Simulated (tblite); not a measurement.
Ge₂₂N₄H₂₈: geometry relaxation

- system: Ge₂₂N₄H₂₈
- method: GFN2-xTB geometry optimisation, gas phase (tblite 0.8.0)

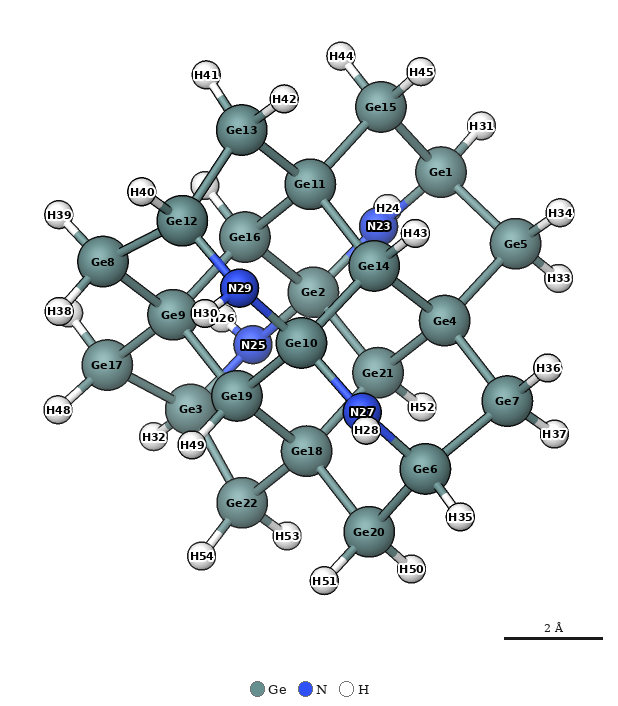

**Figure 1.** The starting structure (ball-and-stick view, seen on its broad side; atoms are numbered from 1 in the order of the input). Sticks mark near contacts. Bond lengths as drawn: Ge–Ge 2.40 to 2.42 Å, Ge–H 1.51 to 1.52 Å, Ge–N 1.90 to 1.93 Å and H–N 1.02 to 1.03 Å.

### Summary

| quantity | value |
| --- | --- |
| outcome | converged |
| total energy | −1872.1854 eV |
| HOMO | −9.49 eV |
| LUMO | −7.00 eV |
| point group | D2 |
| dipole moment | 0.03 D |
| hardware | 4 CPU threads, shared host |
| wall time | 18 s (CPU time 25 s) |
| peak memory | 0.16 GiB |

### The input
```
{"job": {"kind": "relax", "xc": "GFN2-xTB", "basis": "xTB"}, "charge": 0, "multiplicity": 1}
Ge    -2.774000    -2.577100    -2.547900
Ge    -2.784200     0.008900     0.030400
Ge    -2.702400     2.490400     2.522700
Ge    -0.000600    -2.812200    -0.006200
Ge    -1.442800    -4.186400    -1.355900
Ge     2.775700    -2.575600     2.543500
Ge     1.442000    -4.183400     1.356100
Ge     1.414900     4.161800    -1.368600
Ge     0.002800     2.766900    -0.000400
Ge     2.778500     0.005400    -0.035600
Ge    -0.008900    -0.013700    -2.794700
Ge     2.705200     2.490500    -2.521500
Ge     1.401100     1.350800    -4.183900
Ge     1.374200    -1.406500    -1.396300
Ge    -1.443900    -1.381600    -4.154600
Ge    -1.391000     1.372100    -1.377200
Ge    -1.411000     4.161100     1.370900
Ge     0.005900    -0.015800     2.791600
Ge     1.388600     1.373200     1.385900
Ge     1.444600    -1.385900     4.157400
Ge    -1.374100    -1.402200     1.395200
Ge    -1.405300     1.351500     4.188800
N     -3.393800    -1.285800    -1.254500
H     -4.403800    -1.423200    -1.431800
N     -3.497000     1.265000     1.298800
H     -4.150600     1.935500     0.890900
N      3.397700    -1.288000     1.260300
H      4.398700    -1.418300     1.431400
N      3.497700     1.262800    -1.299600
H      4.145500     1.936600    -0.885100
H     -3.810000    -3.351800    -3.325100
H     -3.719000     3.287800     3.316500
H     -2.318300    -5.041100    -0.471200
H     -0.600900    -5.126000    -2.195500
H      3.814600    -3.350500     3.320600
H      2.317700    -5.038900     0.466500
H      0.602200    -5.124600     2.195100
H      2.296500     5.009300    -0.482300
H      0.544600     5.120000    -2.151600
H      3.712100     3.289800    -3.314900
H      0.536500     2.133000    -5.146700
H      2.288400     0.451600    -5.036500
H      2.247800    -2.279200    -2.273600
H     -2.315000    -0.506600    -5.021700
H     -0.599600    -2.226800    -5.084100
H     -2.269500     2.245400    -2.257500
H     -2.293300     5.006900     0.479100
H     -0.543800     5.126500     2.153800
H      2.269100     2.244100     2.254300
H      0.597900    -2.227800     5.088400
H      2.316600    -0.513400     5.022900
H     -2.236400    -2.279000     2.269800
H     -2.282900     0.456700     5.040400
H     -0.540000     2.133700     5.147600
```

The first line tells a small driver script what to run in tblite; the rest is the geometry in Å.

Run as:
```bash
OMP_NUM_THREADS=4 python <driver script> task.json out
```

### Log
```
step      E/eV     max force
  0   -1868.76611    1.812
  1   -1869.00526    0.781
  2   -1869.26004    1.036
  3   -1869.36006    0.511
  4   -1869.46854    0.660
  5   -1869.61532    0.888
  6   -1869.74748    0.808
  7   -1869.88472    0.587
  8   -1870.07028    0.983
  9   -1870.34934    1.101
 10   -1870.58381    0.869
 11   -1870.72850    0.511
 12   -1870.84498    0.368
 13   -1870.92081    0.427
 14   -1871.00802    0.521
 15   -1871.11724    0.477
 16   -1871.23623    0.498
 17   -1871.37311    0.581
 18   -1871.51157    0.670
 19   -1871.61525    0.536
 20   -1871.68194    0.380
 21   -1871.72448    0.267
 22   -1871.76152    0.370
 23   -1871.81689    0.453
 24   -1871.87221    0.383
 25   -1871.91251    0.288
 26   -1871.94450    0.246
 27   -1871.97686    0.313
 28   -1872.00415    0.290
 29   -1872.02507    0.249
 30   -1872.04088    0.170
 31   -1872.05396    0.188
 32   -1872.06277    0.138
 33   -1872.06760    0.140
 34   -1872.07142    0.124
 35   -1872.07544    0.109
 36   -1872.07895    0.098
 37   -1872.08155    0.065
 38   -1872.08362    0.069
 39   -1872.08593    0.084
 40   -1872.08874    0.094
 41   -1872.09157    0.103
 42   -1872.09420    0.108
 43   -1872.09697    0.102
 44   -1872.10024    0.107
 45   -1872.10429    0.127
 46   -1872.10918    0.130
 47   -1872.11458    0.140
 48   -1872.11949    0.103
 49   -1872.12311    0.095
 50   -1872.12549    0.106
 51   -1872.12687    0.217
 52   -1872.12975    0.103
 53   -1872.13295    0.100
 54   -1872.13640    0.105
 55   -1872.13892    0.079
 56   -1872.14108    0.069
 57   -1872.14325    0.058
 58   -1872.14587    0.064
 59   -1872.14854    0.096
 60   -1872.15098    0.106
 61   -1872.15303    0.099
 62   -1872.15464    0.091
 63   -1872.15636    0.070
 64   -1872.15803    0.082
 65   -1872.15938    0.052
 66   -1872.16049    0.048
 67   -1872.16148    0.038
 68   -1872.16222    0.037
 69   -1872.16294    0.043
 70   -1872.16372    0.042
 71   -1872.16450    0.037
 72   -1872.16517    0.042
 73   -1872.16575    0.037
 74   -1872.16633    0.036
 75   -1872.16694    0.034
 76   -1872.16747    0.029
 77   -1872.16792    0.035
 78   -1872.16836    0.034
 79   -1872.16889    0.037
 80   -1872.16946    0.038
 81   -1872.16995    0.034
 82   -1872.17033    0.041
 83   -1872.17071    0.042
 84   -1872.17117    0.037
 85   -1872.17169    0.031
 86   -1872.17217    0.032
 87   -1872.17257    0.031
 88   -1872.17296    0.031
 89   -1872.17344    0.035
 90   -1872.17412    0.042
 91   -1872.17498    0.048
 92   -1872.17588    0.048
 93   -1872.17658    0.039
 94   -1872.17709    0.038
 95   -1872.17763    0.040
 96   -1872.17849    0.053
 97   -1872.17976    0.076
 98   -1872.18120    0.076
 99   -1872.18227    0.047
100   -1872.18284    0.036
101   -1872.18317    0.037
102   -1872.18343    0.030
103   -1872.18367    0.021
104   -1872.18391    0.022
105   -1872.18417    0.029
106   -1872.18445    0.043
107   -1872.18475    0.045
108   -1872.18504    0.038
109   -1872.18526    0.028
110   -1872.18541    0.018
```

### Trajectory as extended XYZ (Å, eV, eV/Å), 4 of the 24 frames kept, from step=0 to step=110
```
54
Properties=species:S:1:pos:R:3:forces:R:3 step=0 energy=-1868.76611
Ge   -2.7740   -2.5771   -2.5479    0.9100   0.3580   0.3580
Ge   -2.7842    0.0089    0.0304    0.4450  -0.2630  -0.0240
Ge   -2.7024    2.4904    2.5227    0.4570  -0.1570   0.2710
Ge   -0.0006   -2.8122   -0.0062   -0.0060  -0.7300   0.0860
Ge   -1.4428   -4.1864   -1.3559   -0.0640   0.4610   0.0550
Ge    2.7757   -2.5756    2.5435   -0.8950   0.3320  -0.2960
Ge    1.4420   -4.1834    1.3561    0.0610   0.4530  -0.1270
Ge    1.4149    4.1618   -1.3686   -0.0640  -0.4790   0.2170
Ge    0.0028    2.7669   -0.0004   -0.0110   1.0320   0.0230
Ge    2.7785    0.0054   -0.0356   -0.4290  -0.2170   0.1420
Ge   -0.0089   -0.0137   -2.7947   -0.0820  -0.0390  -0.7680
Ge    2.7052    2.4905   -2.5215   -0.5420  -0.1930  -0.2480
Ge    1.4011    1.3508   -4.1839    0.1740  -0.4310   0.4030
Ge    1.3742   -1.4065   -1.3963    0.1010   0.1110  -0.0480
Ge   -1.4439   -1.3816   -4.1546   -0.0490   0.0700   0.4610
Ge   -1.3910    1.3721   -1.3772    0.0300  -0.0860  -0.1530
Ge   -1.4110    4.1611    1.3709    0.0770  -0.4420  -0.2430
Ge    0.0059   -0.0158    2.7916    0.0990  -0.0260   0.9000
Ge    1.3886    1.3732    1.3859   -0.0160  -0.1590   0.0190
Ge    1.4446   -1.3859    4.1574    0.0170   0.0710  -0.5170
Ge   -1.3741   -1.4022    1.3952   -0.0780   0.1130  -0.1070
Ge   -1.4053    1.3515    4.1888   -0.0820  -0.4240  -0.4990
N    -3.3938   -1.2858   -1.2545   -1.3910  -0.7950  -0.8460
H    -4.4038   -1.4232   -1.4318    0.5920   0.5670   0.6010
N    -3.4970    1.2650    1.2988   -0.3840   0.8250   0.2930
H    -4.1506    1.9355    0.8909   -0.1520  -0.5470  -0.2720
N     3.3977   -1.2880    1.2603    1.0210  -0.6810   0.7120
H     4.3987   -1.4183    1.4314   -0.2410   0.5150  -0.5350
N     3.4977    1.2628   -1.2996    0.4020   0.8540  -0.2700
H     4.1455    1.9366   -0.8851    0.1330  -0.5800   0.2600
H    -3.8100   -3.3518   -3.3251   -0.7950   0.0270   0.0370
H    -3.7190    3.2878    3.3165   -0.7520  -0.0220  -0.0370
H    -2.3183   -5.0411   -0.4712    0.0560  -0.2010   0.0060
H    -0.6009   -5.1260   -2.1955   -0.1470  -0.0910  -0.0310
H     3.8146   -3.3505    3.3206    0.7680   0.0390  -0.0530
H     2.3177   -5.0389    0.4665   -0.0760  -0.1830   0.0220
H     0.6022   -5.1246    2.1951    0.1400  -0.0960   0.0320
H     2.2965    5.0093   -0.4823   -0.0090   0.1860   0.0200
H     0.5446    5.1200   -2.1516    0.1760   0.0450  -0.0940
H     3.7121    3.2898   -3.3149    0.8090   0.0060  -0.0010
H     0.5365    2.1330   -5.1467    0.1630   0.1500  -0.0480
H     2.2884    0.4516   -5.0365   -0.1410   0.1330  -0.0580
H     2.2478   -2.2792   -2.2736    0.0520  -0.1700  -0.1800
H    -2.3150   -0.5066   -5.0217    0.0240   0.0040  -0.2150
H    -0.5996   -2.2268   -5.0841   -0.1430  -0.0330  -0.0890
H    -2.2695    2.2454   -2.2575   -0.0370   0.2190  -0.1620
H    -2.2933    5.0069    0.4791    0.0210   0.1690   0.0030
H    -0.5438    5.1265    2.1538   -0.1920   0.0230   0.0800
H     2.2691    2.2441    2.2543    0.0840   0.2630   0.2150
H     0.5979   -2.2278    5.0884    0.1460  -0.0310   0.0840
H     2.3166   -0.5134    5.0229   -0.0150   0.0240   0.2290
H    -2.2364   -2.2790    2.2698   -0.0940  -0.2080   0.2230
H    -2.2829    0.4567    5.0404    0.0730   0.0730   0.1120
H    -0.5400    2.1337    5.1476   -0.1470   0.1630   0.0580
54
Properties=species:S:1:pos:R:3:forces:R:3 step=8 energy=-1870.07028
Ge   -2.8372   -2.5661   -2.5288    0.2340   0.6430   0.7060
Ge   -2.7221   -0.0286   -0.0037    0.2560   0.0960   0.1070
Ge   -2.8001    2.5118    2.5795   -0.1290  -0.5430  -0.3880
Ge    0.0005   -2.9163   -0.0026   -0.0060  -0.0270   0.0370
Ge   -1.4977   -4.1908   -1.3534   -0.1260   0.3140   0.0180
Ge    2.8363   -2.5649    2.5245   -0.2080   0.6020  -0.6380
Ge    1.4980   -4.1901    1.3527    0.1200   0.3180  -0.0650
Ge    1.5060    4.1616   -1.4007   -0.0590  -0.2820   0.1530
Ge    0.0005    2.9069    0.0023    0.0060   0.2240   0.0070
Ge    2.7222   -0.0321    0.0018   -0.2770   0.1530  -0.0650
Ge   -0.0321   -0.0436   -2.9205   -0.0130   0.0600  -0.0010
Ge    2.8025    2.5111   -2.5799    0.0630  -0.5430   0.4260
Ge    1.4701    1.2994   -4.1831    0.3490  -0.0930   0.3110
Ge    1.3263   -1.4678   -1.4717    0.2410   0.1690   0.1830
Ge   -1.5257   -1.4035   -4.1809   -0.1170   0.0090   0.3260
Ge   -1.3203    1.4377   -1.4519   -0.1870  -0.1690   0.1390
Ge   -1.5066    4.1615    1.4034    0.0750  -0.2550  -0.1770
Ge    0.0335   -0.0447    2.9215    0.0030   0.0830   0.0780
Ge    1.3220    1.4365    1.4565    0.1740  -0.1980  -0.2070
Ge    1.5272   -1.4072    4.1835    0.0920   0.0090  -0.3740
Ge   -1.3227   -1.4671    1.4757   -0.2390   0.1840  -0.2890
Ge   -1.4731    1.3003    4.1874   -0.2810  -0.0910  -0.3760
N    -3.5434   -1.3225   -1.2893    0.4730   0.1670   0.1840
H    -4.5470   -1.2791   -1.2856   -0.1680  -0.0710  -0.0730
N    -3.5139    1.3307    1.2820    0.1410  -0.3510  -0.1700
H    -4.2715    1.7882    0.7877   -0.0070   0.0430   0.1010
N     3.5396   -1.3217    1.2908   -0.3200   0.1980  -0.2200
H     4.5458   -1.2732    1.2847    0.0510  -0.0890   0.0860
N     3.5113    1.3297   -1.2780   -0.1350  -0.3410   0.1460
H     4.2675    1.7887   -0.7836    0.0160   0.0430  -0.0920
H    -4.0133   -3.1919   -3.1615   -0.8270  -0.2820  -0.2740
H    -3.9968    3.1907    3.2246   -0.3530   0.0250   0.0190
H    -2.2881   -5.1219   -0.4856   -0.1890  -0.1930   0.1000
H    -0.7032   -5.1368   -2.2082    0.0190  -0.1190  -0.2250
H     4.0147   -3.1909    3.1576    0.7990  -0.2690   0.2580
H     2.2875   -5.1205    0.4822    0.1880  -0.1890  -0.0880
H     0.7040   -5.1352    2.2063   -0.0280  -0.1310   0.2380
H     2.2787    5.0766   -0.4933    0.1760   0.1940   0.0750
H     0.6550    5.1147   -2.1878   -0.0450   0.1790  -0.2180
H     3.9952    3.1904   -3.2250    0.3850   0.0340  -0.0310
H     0.6857    2.1866   -5.1009   -0.0320   0.2630  -0.1700
H     2.2874    0.4564   -5.1283    0.0980   0.0010  -0.1230
H     2.2548   -2.3426   -2.3454   -0.0940  -0.0240  -0.0020
H    -2.2983   -0.5212   -5.1103   -0.1940   0.0990  -0.2320
H    -0.6952   -2.2441   -5.1036    0.0190  -0.2330  -0.1640
H    -2.2655    2.3196   -2.3195    0.1180  -0.0350   0.0060
H    -2.2767    5.0753    0.4920   -0.1770   0.1880  -0.0700
H    -0.6561    5.1169    2.1878    0.0460   0.1790   0.2220
H     2.2669    2.3173    2.3166   -0.0920  -0.0120   0.0240
H     0.6946   -2.2466    5.1042   -0.0210  -0.2370   0.1690
H     2.2982   -0.5246    5.1104    0.2100   0.1150   0.2540
H    -2.2490   -2.3443    2.3410    0.0680  -0.0480   0.0350
H    -2.2873    0.4582    5.1307   -0.1220  -0.0200   0.1550
H    -0.6839    2.1889    5.1004    0.0250   0.2560   0.1700
54
Properties=species:S:1:pos:R:3:forces:R:3 step=70 energy=-1872.16372
Ge   -3.1937   -2.2599   -2.3011    0.0000   0.0000   0.0240
Ge   -2.5277    0.0081   -0.0094   -0.0250  -0.0310   0.0050
Ge   -3.1962    2.2684    2.2888   -0.0150  -0.0390   0.0070
Ge   -0.0004   -3.0543   -0.0003   -0.0040   0.0270  -0.0010
Ge   -1.8628   -4.0425   -1.2809   -0.0080  -0.0130  -0.0090
Ge    3.1940   -2.2608    2.3003   -0.0020  -0.0090  -0.0260
Ge    1.8633   -4.0430    1.2768    0.0130  -0.0110   0.0160
Ge    1.8508    4.0554   -1.2953    0.0000  -0.0020   0.0110
Ge   -0.0003    3.0663    0.0011   -0.0020   0.0140   0.0020
Ge    2.5285    0.0074    0.0098    0.0230  -0.0220  -0.0120
Ge    0.0064    0.0083   -3.0807   -0.0030  -0.0110   0.0130
Ge    3.1955    2.2691   -2.2881    0.0130  -0.0360  -0.0130
Ge    1.8752    1.2722   -4.0613    0.0040   0.0040  -0.0050
Ge    1.1882   -1.4649   -1.4822   -0.0010  -0.0040   0.0010
Ge   -1.8442   -1.2870   -4.0610   -0.0080   0.0150  -0.0160
Ge   -1.1836    1.4839   -1.4897   -0.0160  -0.0260  -0.0100
Ge   -1.8522    4.0553    1.2972    0.0050   0.0050  -0.0170
Ge   -0.0048    0.0073    3.0824    0.0010  -0.0070  -0.0080
Ge    1.1837    1.4823    1.4900    0.0160  -0.0260   0.0070
Ge    1.8436   -1.2916    4.0623    0.0090   0.0160   0.0130
Ge   -1.1867   -1.4635    1.4830   -0.0060  -0.0100  -0.0090
Ge   -1.8749    1.2726    4.0604   -0.0020  -0.0040   0.0170
N    -3.6900   -0.9432   -1.1112    0.0160  -0.0060   0.0010
H    -4.5352   -1.1886   -0.6138    0.0060   0.0120  -0.0100
N    -3.6890    0.9541    1.0951    0.0180   0.0310   0.0100
H    -4.5417    1.1926    0.6081    0.0040  -0.0100  -0.0060
N     3.6899   -0.9409    1.1140   -0.0040  -0.0090  -0.0040
H     4.5391   -1.1810    0.6206   -0.0120   0.0110   0.0120
N     3.6890    0.9551   -1.0946   -0.0200   0.0220  -0.0050
H     4.5420    1.1928   -0.6078   -0.0020  -0.0070   0.0050
H    -4.5633   -2.7602   -2.8010    0.0020   0.0120   0.0200
H    -4.5712    2.7639    2.7724   -0.0080   0.0080  -0.0040
H    -2.6691   -5.0911   -0.5101   -0.0040   0.0080   0.0090
H    -1.3199   -4.9032   -2.4230    0.0050  -0.0170   0.0040
H     4.5640   -2.7612    2.7997   -0.0030   0.0130  -0.0200
H     2.6674   -5.0947    0.5079    0.0060   0.0110  -0.0100
H     1.3215   -4.9012    2.4212   -0.0080  -0.0180  -0.0030
H     2.6573    5.1138   -0.5409    0.0080   0.0050   0.0120
H     1.2941    4.8987   -2.4437    0.0030   0.0120   0.0030
H     4.5704    2.7654   -2.7725    0.0050   0.0060   0.0070
H     1.3334    2.4310   -4.9021    0.0030  -0.0120  -0.0040
H     2.6721    0.5037   -5.1127    0.0050   0.0010   0.0100
H     2.2279   -2.2908   -2.2815   -0.0030   0.0200   0.0120
H    -2.6381   -0.5618   -5.1437   -0.0090   0.0250   0.0020
H    -1.2831   -2.4571   -4.8712    0.0090  -0.0010   0.0060
H    -2.2315    2.2989   -2.2874    0.0100   0.0000   0.0070
H    -2.6570    5.1140    0.5407   -0.0070   0.0020  -0.0100
H    -1.2954    4.9001    2.4448   -0.0050   0.0100  -0.0030
H     2.2325    2.2965    2.2865   -0.0080   0.0030  -0.0050
H     1.2818   -2.4615    4.8727   -0.0060   0.0020  -0.0070
H     2.6387   -0.5650    5.1431    0.0080   0.0220   0.0010
H    -2.2293   -2.2896    2.2787    0.0060   0.0210  -0.0110
H    -2.6719    0.5051    5.1135   -0.0010   0.0050  -0.0150
H    -1.3324    2.4320    4.9004   -0.0050  -0.0130   0.0020
54
Properties=species:S:1:pos:R:3:forces:R:3 step=110 energy=-1872.18541
Ge   -3.1794   -2.2592   -2.2983   -0.0030  -0.0020  -0.0050
Ge   -2.5101   -0.0039    0.0014   -0.0010   0.0120   0.0100
Ge   -3.1982    2.2643    2.2880    0.0020   0.0000  -0.0020
Ge    0.0006   -3.0866   -0.0004    0.0090   0.0150   0.0030
Ge   -1.9026   -4.0585   -1.2313   -0.0070   0.0020   0.0010
Ge    3.1807   -2.2579    2.2995   -0.0040  -0.0040   0.0050
Ge    1.9039   -4.0588    1.2333    0.0050  -0.0030  -0.0050
Ge    1.9069    4.0652   -1.2356   -0.0040  -0.0090   0.0020
Ge   -0.0001    3.0943   -0.0003    0.0080  -0.0030  -0.0020
Ge    2.5101   -0.0027   -0.0010    0.0000   0.0020  -0.0030
Ge    0.0013    0.0155   -3.0699    0.0070   0.0040   0.0030
Ge    3.1991    2.2653   -2.2869   -0.0090  -0.0050   0.0060
Ge    1.9054    1.2286   -4.0556   -0.0020  -0.0070  -0.0020
Ge    1.1662   -1.4777   -1.4804    0.0060  -0.0040  -0.0030
Ge   -1.8775   -1.2249   -4.0628   -0.0010   0.0010  -0.0010
Ge   -1.1779    1.4889   -1.4734   -0.0010  -0.0050  -0.0020
Ge   -1.9061    4.0637    1.2353   -0.0040  -0.0140   0.0050
Ge   -0.0028    0.0155    3.0679    0.0050  -0.0040  -0.0030
Ge    1.1788    1.4900    1.4739   -0.0020  -0.0010   0.0060
Ge    1.8770   -1.2243    4.0628   -0.0050   0.0050   0.0030
Ge   -1.1667   -1.4803    1.4798   -0.0040   0.0040   0.0080
Ge   -1.9045    1.2275    4.0571   -0.0020  -0.0010  -0.0050
N    -3.6689   -0.9459   -1.1052   -0.0010  -0.0050  -0.0070
H    -4.5229   -1.1788   -0.6184   -0.0040   0.0010   0.0060
N    -3.6733    0.9423    1.1007   -0.0050  -0.0090  -0.0120
H    -4.5322    1.1579    0.6146   -0.0040   0.0080  -0.0050
N     3.6700   -0.9469    1.1038   -0.0080  -0.0010   0.0020
H     4.5183   -1.1870    0.6105    0.0110   0.0020  -0.0050
N     3.6738    0.9419   -1.1006    0.0070   0.0000   0.0090
H     4.5318    1.1584   -0.6134    0.0060   0.0060   0.0050
H    -4.5568   -2.7546   -2.7781   -0.0060  -0.0010  -0.0010
H    -4.5816    2.7585    2.7537    0.0030  -0.0020   0.0030
H    -2.7593   -4.9568   -0.3347    0.0020   0.0020  -0.0060
H    -1.4468   -5.0686   -2.2863   -0.0050  -0.0010   0.0040
H     4.5581   -2.7543    2.7773    0.0080  -0.0020   0.0030
H     2.7605   -4.9565    0.3350   -0.0030   0.0070   0.0050
H     1.4486   -5.0733    2.2850    0.0040   0.0050  -0.0050
H     2.7549    4.9842   -0.3506   -0.0040  -0.0050  -0.0090
H     1.4518    5.0556   -2.3115    0.0060  -0.0010   0.0130
H     4.5819    2.7589   -2.7516    0.0070   0.0010  -0.0080
H     1.4400    2.3297   -5.0098   -0.0020  -0.0050  -0.0030
H     2.7495    0.3670   -4.9908   -0.0040   0.0050  -0.0020
H     2.2213   -2.2777   -2.2823    0.0030   0.0000   0.0000
H    -2.7230   -0.3919   -5.0208   -0.0050   0.0060  -0.0020
H    -1.3912   -2.3333   -4.9977    0.0030  -0.0020   0.0040
H    -2.2312    2.2894   -2.2762   -0.0040   0.0040  -0.0040
H    -2.7559    4.9814    0.3518    0.0020  -0.0010   0.0040
H    -1.4525    5.0540    2.3110   -0.0020   0.0030  -0.0100
H     2.2309    2.2904    2.2791    0.0010   0.0020   0.0010
H     1.3895   -2.3357    4.9943    0.0010   0.0020  -0.0060
H     2.7221   -0.3928    5.0233    0.0020   0.0010  -0.0010
H    -2.2198   -2.2793    2.2847   -0.0060  -0.0020  -0.0010
H    -2.7473    0.3671    4.9935   -0.0010  -0.0010   0.0040
H    -1.4398    2.3283    5.0111    0.0060  -0.0010   0.0040
```

Hardware used: 4 threads of Arm Neoverse V1. The machine was shared with other jobs.
